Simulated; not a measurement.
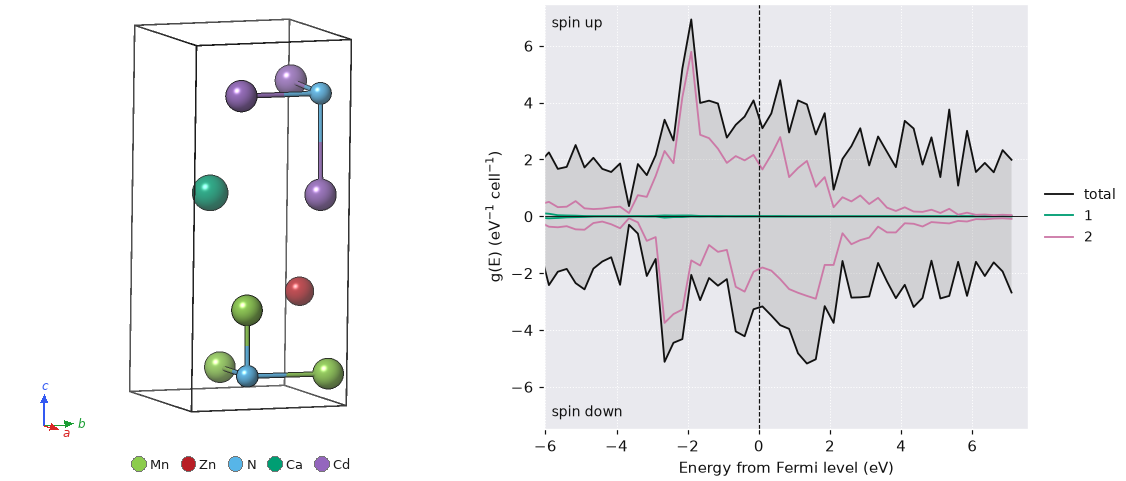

Density of states, beside the structure. Energies are counted from the Fermi level. The partial curves are projected on Löwdin-orthogonalised atomic shells; they sum to less than the total at higher energies, where shells without a projector contribute. Spin-down states are drawn negative.

The material is CaMn₃ZnCd₃N₂ (interface cell), 10 atoms in the cell; a = 4.14 Å, b = 4.04 Å, c = 8.96 Å, α = 90.71°, β = 87.83°, γ = 90.98°.

Method: DFT with PBE, PAW plane waves, spin-polarised, 4×5×2 k mesh, 420 eV cutoff, cold smearing of 0.18 eV.

Assign each number in the legend. The candidates: Mn 3d, Zn 3d.

1 is Zn 3d; 2 is Mn 3d.

Metal or insulator, and how many states lie at the Fermi level?

It is a metal. The density of states at the Fermi level is about 6.8 per eV and cell (mean within 0.25 eV), or 0.68 per atom.

This magnetic state lies 15 meV an atom above the lowest one found. The atoms aren't at rest in this cell (largest force 6.0 eV/Å), so the relaxed material can differ.

The run behind this (10 atoms in its input) took 28 s on 2 threads (processor not recorded). The program was a development build.
